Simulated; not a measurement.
# CH6BPSi: rigid scan of one bond length in Python

How does the energy of CH6BPSi change as one bond is stretched? A script is to give a rigid scan of one bond length; the system is CH6BPSi. SMILES: PB1C[SiH2]1.

Program: an electronic-structure code through its Python package. Level of theory: CAM-B3LYP/def2-SVP. These are calculated values, not measurements.

## Step 1: The system

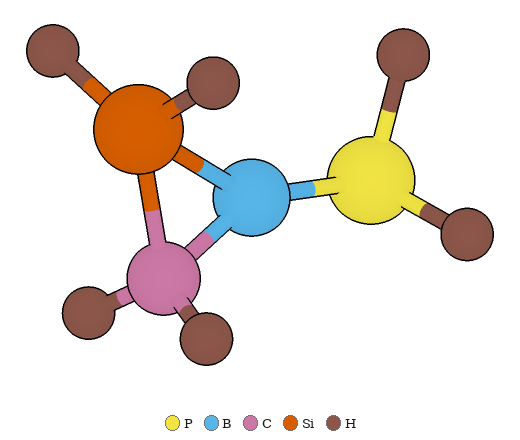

The structure that the script starts from, seen from a chosen angle (phosphorus yellow, boron blue, carbon pink, silicon orange, hydrogen brown).

The script reads ch6bpsi.xyz:

```xyz
10

P    -2.01280    0.61480   -0.93560
B    -0.48270   -0.07230   -0.12440
C     0.47480   -1.26420    0.14490
Si    1.26310    0.13450    1.03370
H    -1.48190    0.64170   -2.29800
H    -1.68910    2.04990   -0.66140
H     1.10660   -1.57890   -0.73370
H     0.10330   -2.03840    0.79310
H     2.08880    1.05920    0.36110
H     0.71310    0.40260    2.42320
```

## Step 2: The script

Input file run_scan.py:

```python
'''Potential curve of CH6BPSi along one bond.'''

import dft as az
import matplotlib.pyplot as plt
import numpy as np

mol = az.Crystal.molecule_from_extxyz('ch6bpsi.xyz')

symbols = [site.symbol for site in mol.cartesian_sites]
start = np.array([site.position_ang for site in mol.cartesian_sites])
axis = (start[5] - start[0]) / np.linalg.norm(start[5] - start[0])
moving = [5]
lengths, energies = [1.317, 1.377, 1.437, 1.496, 1.556, 1.616, 1.676, 1.766], []
for length in lengths:
    xyz = start.copy()
    xyz[moving] += (length - np.linalg.norm(start[5] - start[0])) * axis
    point = az.Crystal.molecule()
    for symbol, place in zip(symbols, xyz):
        point = point.atom(symbol, place.tolist())
    job = (
        point.calculation()
        .basis(gaussian='def2-SVP')
        .functional('cam_b3lyp')
        .accuracy('medium')
    )
    r = job.run(threads=1).report
    energies.append(r['free_energy_ev'])
    print(f'r = {length:6.3f} A  E = {energies[-1]:.5f} eV  <S^2> = {abs(r["mean_field"]["state"]["spin_squared"]):.3f}')

# quartic fit about the minimum
fit = np.polynomial.Polynomial.fit(lengths, np.array(energies) - min(energies), 4).convert()
roots = [r.real for r in fit.deriv().roots() if abs(r.imag) < 1e-9 and fit.deriv(2)(r.real) > 0]
r_e = min(roots, key=lambda r: abs(r - lengths[int(np.argmin(energies))]))
print(f'minimum of the fit at {r_e:.4f} A, force constant {fit.deriv(2)(r_e):.2f} eV/A^2')
plt.figure(figsize=(4.5, 3))
plt.plot(lengths, np.array(energies) - min(energies), 'o-')
plt.xlabel('bond length (A)')
plt.ylabel('E - E(min) (eV)')
plt.tight_layout()
plt.savefig('scan.png', dpi=100)
```

## Step 3: Running it

Launch:

```
python run_scan.py
```

The log of the run:

```text
r =  1.317 A  E = -18966.86621 eV  <S^2> = 0.000
r =  1.377 A  E = -18966.98019 eV  <S^2> = 0.000
r =  1.437 A  E = -18966.99895 eV  <S^2> = 0.000
r =  1.496 A  E = -18966.94788 eV  <S^2> = 0.000
r =  1.556 A  E = -18966.84359 eV  <S^2> = 0.000
r =  1.616 A  E = -18966.70080 eV  <S^2> = 0.000
r =  1.676 A  E = -18966.53063 eV  <S^2> = 0.000
r =  1.766 A  E = -18966.24228 eV  <S^2> = 0.000
minimum of the fit at 1.4209 A, force constant 21.42 eV/A^2
```

Run time: 29 s. Hardware: 1 thread of Arm Neoverse V1, shared host; peak memory 0.32 GiB.

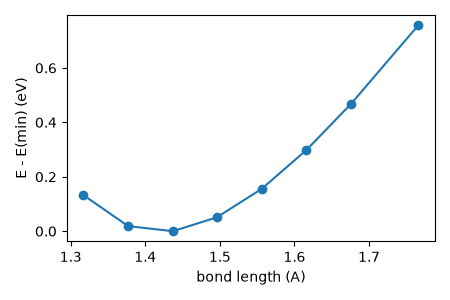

The script's own figure, scan.png.

## Step 4: What each run gave

The 8 runs, in the order started:

| run | distance (Å) | energy from run 3 (eV) | SCF cycles | CPU time (s) |
| --- | --- | --- | --- | --- |
| 1 | 1.32 | 0.1327 | 18 | 3.5 |
| 2 | 1.38 | 0.0188 | 17 | 3.4 |
| 3 | 1.44 | 0.0000 | 18 | 3.6 |
| 4 | 1.50 | 0.0511 | 18 | 3.5 |
| 5 | 1.56 | 0.1554 | 18 | 3.4 |
| 6 | 1.62 | 0.2981 | 19 | 3.4 |
| 7 | 1.68 | 0.4683 | 19 | 3.4 |
| 8 | 1.77 | 0.7567 | 18 | 3.4 |

## Step 5: What came out

```
                        quantity     value
bond length at the fit's minimum  1.4209 Å
                   runs compared         8
                 range of energy  0.757 eV
      lowest point, distance (Å)      1.44
```

In words: The curve has its lowest point inside the range, at 1.44. The ends stand 0.133 and 0.757 eV above it. The distance scanned is the script's pair 0, 5. Caveats:
- The rest of the molecule is held rigid at a force-field or estimated start geometry, and the basis set is modest; single-reference methods fail as a bond breaks.
- The orbitals are restricted, so S² is zero by construction.
